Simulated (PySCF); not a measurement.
# C₆H₅NO₂: a tour of settings, part 2 of 2

PySCF 2.14.0. Atoms count from 0. Earlier steps stand in the parts before.

**5. TDDFT and polarisability: PBE/def2-SVPD in chloroform**

The job: settings as JSON, then the geometry in Å.

```
{"job": {"kind": "uv", "xc": "PBE", "basis": "def2-SVPD", "solvent": "chloroform", "nstates": 12, "ntriplets": 5, "tda": true, "grid": 4}, "charge": 0, "multiplicity": 1}
O      2.545858    -0.833887     1.359118
C      2.791460    -0.289276     0.326198
O      1.940825     0.243200    -0.541634
C      0.569725     0.217972    -0.338526
C     -0.093397    -0.861118     0.236139
C     -1.471592    -0.775021     0.345830
C     -2.121661     0.356860    -0.121725
C     -1.354539     1.364546    -0.684705
N     -0.039584     1.298345    -0.788408
H      3.810365    -0.133425    -0.067904
H      0.445127    -1.725940     0.585479
H     -2.028353    -1.586701     0.790215
H     -3.193314     0.453265    -0.052209
H     -1.801599     2.270706    -1.070036
```

With the program's defaults for keys left out, this is: TDA PBE/def2-SVPD, vertical, IEF-PCM chloroform (non-equilibrium linear response), core orbitals frozen in the response.

What it wrote:

```text
coarse grid: 12856 points
cycle   1  E = -435.7825095858  dE =  1.564e+00  |g| = 9.302e-01  |ddm| = 9.620e+00
cycle   2  E = -434.9882978779  dE =  7.942e-01  |g| = 2.142e+00  |ddm| = 5.702e+00
cycle   3  E = -435.9105141326  dE = -9.222e-01  |g| = 4.854e-01  |ddm| = 3.534e+00
cycle   4  E = -435.9563126822  dE = -4.580e-02  |g| = 1.301e-01  |ddm| = 8.361e-01
cycle   5  E = -435.9588593780  dE = -2.547e-03  |g| = 5.123e-02  |ddm| = 1.955e-01
cycle   6  E = -435.9594244674  dE = -5.651e-04  |g| = 1.537e-02  |ddm| = 1.134e-01
cycle   7  E = -435.9594762766  dE = -5.181e-05  |g| = 6.276e-03  |ddm| = 5.150e-02
cycle   8  E = -435.9594862184  dE = -9.942e-06  |g| = 1.534e-03  |ddm| = 1.618e-02
final grid: 334584 points
cycle   9  E = -436.0551468881  dE = -6.502e-06  |g| = 1.999e-02  |ddm| = 2.497e-01
cycle  10  E = -436.0548733124  dE =  2.736e-04  |g| = 4.215e-02  |ddm| = 1.210e-01
cycle  11  E = -436.0552224065  dE = -3.491e-04  |g| = 5.656e-03  |ddm| = 8.323e-02
cycle  12  E = -436.0552288970  dE = -6.490e-06  |g| = 1.476e-03  |ddm| = 1.095e-02
cycle  13  E = -436.0552293260  dE = -4.290e-07  |g| = 3.369e-04  |ddm| = 2.539e-03
cycle  14  E = -436.0552293474  dE = -2.145e-08  |g| = 1.386e-04  |ddm| = 1.587e-03
cycle  15  E = -436.0552293515  dE = -4.065e-09  |g| = 4.565e-05  |ddm| = 7.178e-04
cycle  16  E = -436.0552293520  dE = -4.679e-10  |g| = 1.359e-05  |ddm| = 1.276e-04
converged SCF energy = -436.0552293520

Static polarisability (au): isotropic 104.706, principal 62.630 109.825 141.662

Singlet excitations
state   eV       nm        f      main configurations
  1   4.5599    271.9   0.00018   H->L 0.72, H->L+1 0.26
  2   4.8237    257.0   0.00363   H->L+1 0.71, H->L 0.25
  3   4.9891    248.5   0.01699   H-2->L 0.75, H-1->L 0.18
  4   5.0853    243.8   0.05948   H-1->L 0.40, H-2->L+1 0.35, H-2->L 0.10
  5   5.2695    235.3   0.09479   H-2->L+1 0.44, H-1->L 0.17, H-1->L+1 0.12
  6   5.3887    230.1   0.07205   H-1->L+1 0.51, H-2->L+1 0.17, H-1->L+2 0.13
  7   5.5593    223.0   0.00031   H->L+2 0.97
  8   6.0122    206.2   0.04428   H-2->L+2 0.43, H-3->L 0.25, H-3->L+2 0.10
  9   6.2434    198.6   0.06780   H-2->L+2 0.53, H-3->L+2 0.17, H-3->L 0.17
 10   6.3866    194.1   0.05605   H-1->L+2 0.42, H-1->L+1 0.12, H-4->L+1 0.10
 11   6.7005    185.0   0.01180   H-4->L 0.46, H-4->L+1 0.34, H-3->L+2 0.15
 12   6.8204    181.8   0.01153   H->L+3 0.99

Triplet excitations (Tamm-Dancoff, eV): 4.1474 4.1871 4.3342 4.5455 4.7148
```

It took 37 s on 1 thread of Arm Neoverse V2, shared host; peak memory 0.83 GiB.

Key values: HOMO -6.53 eV, LUMO -2.09 eV; lowest singlet 4.56 eV.

**6. NMR shieldings: PBE0/aug-cc-pVDZ**

Settings changed since step 5:

```diff
@@ -1,2 +1,2 @@
-{"job": {"kind": "uv", "xc": "PBE", "basis": "def2-SVPD", "solvent": "chloroform", "nstates": 12, "ntriplets": 5, "tda": true, "grid": 4}, "charge": 0, "multiplicity": 1}
+{"job": {"kind": "nmr", "xc": "PBE0", "basis": "aug-cc-pVDZ", "pop": false, "grid": 4, "scf": {"aux": "def2-qzvpp-jkfit"}}, "charge": 0, "multiplicity": 1}
 O      2.545858    -0.833887     1.359118
```

With the program's defaults for keys left out, this is: GIAO PBE0/aug-cc-pVDZ NMR shielding, non-relativistic, gas phase.

What it wrote:

```text
final grid: 334584 points
cycle   1  E = -436.2560647285  dE =  1.963e+00  |g| = 8.668e-01  |ddm| = 1.367e+01
cycle   2  E = -435.8953715087  dE =  3.607e-01  |g| = 1.614e+00  |ddm| = 4.089e+00
cycle   3  E = -436.3934012867  dE = -4.980e-01  |g| = 2.776e-01  |ddm| = 2.434e+00
cycle   4  E = -436.4074723104  dE = -1.407e-02  |g| = 8.078e-02  |ddm| = 4.866e-01
cycle   5  E = -436.4085415162  dE = -1.069e-03  |g| = 2.282e-02  |ddm| = 1.508e-01
cycle   6  E = -436.4086497499  dE = -1.082e-04  |g| = 8.298e-03  |ddm| = 8.505e-02
cycle   7  E = -436.4086670959  dE = -1.735e-05  |g| = 2.800e-03  |ddm| = 2.449e-02
cycle   8  E = -436.4086689489  dE = -1.853e-06  |g| = 6.515e-04  |ddm| = 6.220e-03
cycle   9  E = -436.4086690304  dE = -8.150e-08  |g| = 2.857e-04  |ddm| = 1.824e-03
cycle  10  E = -436.4086690475  dE = -1.712e-08  |g| = 5.582e-05  |ddm| = 8.022e-04
cycle  11  E = -436.4086690480  dE = -4.678e-10  |g| = 3.759e-05  |ddm| = 2.255e-04
cycle  12  E = -436.4086690483  dE = -3.029e-10  |g| = 9.344e-06  |ddm| = 1.072e-04
converged SCF energy = -436.4086690483

GIAO shielding tensors (ppm)
atom      isotropic    diamagn.    paramagn.     s11        s22        s33       span
  0 O      -59.792     391.121    -450.913   -333.099   -163.288    317.011    650.111
  1 C       40.070     251.465    -211.395    -62.614     90.356     92.470    155.084
  2 O       87.452     382.984    -295.531    -48.312    120.217    190.452    238.764
  3 C       40.196     246.886    -206.690    -56.810     65.315    112.082    168.892
  4 C       81.017     198.686    -117.669     -1.042     59.887    184.206    185.248
  5 C       61.067     222.188    -161.121    -45.571     38.443    190.328    235.899
  6 C       76.951     211.937    -134.986    -26.536     68.548    188.842    215.378
  7 C       49.294     248.627    -199.333    -51.255     41.474    157.663    208.918
  8 N      -36.131     288.287    -324.418   -288.112    -86.110    265.829    553.941
  9 H       23.030      28.871      -5.841     18.594     23.580     26.916      8.322
 10 H       23.734      34.075     -10.341     19.480     22.492     29.231      9.751
 11 H       23.601      34.453     -10.852     20.867     22.824     27.112      6.246
 12 H       24.297      37.492     -13.195     21.979     23.468     27.444      5.464
 13 H       22.847      39.053     -16.206     18.837     23.144     26.558      7.721
```

It took 70 s on 1 thread of Arm Neoverse V2, shared host; peak memory 0.9 GiB.

In short: δ C1 157.3, C3 157.2, C7 148.1, C5 136.3, H13 9.01, H9 8.83 ppm.

**7. Comparing the runs: NMR shifts**

Shifts (ppm) of some atoms, chosen among heavy atoms and hydrogens apart, with basis size and wall time:

| run | C1 | C7 | C5 | H11 | H12 | O0 | N8 | functions | time |
| --- | --- | --- | --- | --- | --- | --- | --- | --- | --- |
| KT3/aug-cc-pVDZ | 145.7 | 137.1 | 124.8 | 7.99 | 7.26 | 366.9 | 284.3 | 252 | 92 s |
| PBE0/aug-cc-pVDZ | 157.3 | 148.1 | 136.3 | 8.26 | 7.56 | 397.0 | 307.7 | 252 | 70 s |

**8. Comparing the runs: electronic excitations**

Excitations and ground-state properties, with basis size and wall time:

| run | lowest singlet (eV) | brightest (eV) | f | gap (eV) | α (Å³) | μ (D) | functions | time |
| --- | --- | --- | --- | --- | --- | --- | --- | --- |
| PW91/pcSseg-1 | 4.51 | 5.44 | 0.107 | 4.38 | 10.79 | 2.09 | 178 | 29 s |
| PBE/def2-SVPD in chloroform | 4.56 | 5.27 | 0.095 | 4.44 | 15.52 | 2.71 | 226 | 37 s |

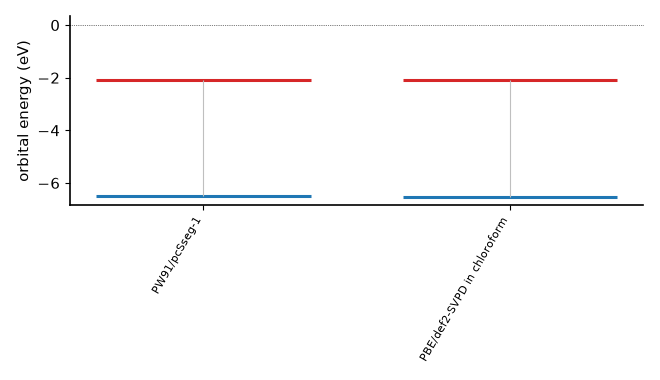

HOMO (blue) and LUMO (red) run by run.

**9. Results**

This closing draws on all 2 parts.

| quantity | value |
| --- | --- |
| ¹³C shifts against TMS (KT3/aug-cc-pVDZ) | 147.5, 145.7, 137.1, 124.8, 111.1, 107.9 ppm |
| ¹H shifts against TMS (KT3/aug-cc-pVDZ) | 8.89, 8.77, 7.99, 7.87, 7.26 ppm |
| ¹⁷O shifts against H2O (KT3/aug-cc-pVDZ) | 366.9, 249.7 ppm |
| ¹⁵N shifts against NH3 (KT3/aug-cc-pVDZ) | 284.3 ppm |
| lowest singlet (PW91/pcSseg-1) | 4.51 eV (275 nm), f = 0.000 |
| brightest single state of those computed | state 6, 5.44 eV, f = 0.107 |
| lowest triplet | 4.09 eV |
| largest coupling of the table (KT2/def2-SVPD) | ¹J(C,H) C1–H9, 281.7 Hz |
| range of the shift of O0 | 366.9 to 397.0 ppm |
| range of the lowest singlet | 4.51 to 4.56 eV |

**Reading.** Single values in the summary come from the first run of each kind that ended normally (KT3/aug-cc-pVDZ; PW91/pcSseg-1; KT2/def2-SVPD), which need not be the best level. At KT3/aug-cc-pVDZ: The widest tensor belongs to O0: span 574 ppm, with a paramagnetic part of -425 ppm. NICS(1)zz of -27 ppm above the planar ring from C3 marks a diatropic (aromatic) ring current. The lowest singlet, at 4.51 eV, is HOMO→LUMO 0.53, HOMO→LUMO+1 0.46 and is dark; of the 6 states computed, the strongest absorption comes from state 6 at 5.44 eV (the last computed, so partners may be missing). The lowest triplet lies 0.42 eV below the lowest singlet (triplets in Tamm-Dancoff, singlets in full TDDFT). Of the pairs tabulated at KT2/def2-SVPD, C1–H9 couples most strongly (281.7 Hz; Fermi contact 281.0 Hz). Couplings across rotatable bonds belong to this one conformer; where others are populated, the observed values are averages. In ppm, O0 moves most: its shift spreads over 30.1 ppm, from 366.9 (KT3/aug-cc-pVDZ) to 397.0 (PBE0/aug-cc-pVDZ). The lowest singlet runs from 4.51 eV (PW91/pcSseg-1) to 4.56 eV (PBE/def2-SVPD in chloroform), while the orbital gap spans 4.38 to 4.44 eV. The lowest state need not be the same one in every run. The runs solved for a few states only, so the brightest column depends on that window. Couplings from bases without tight functions are rough.
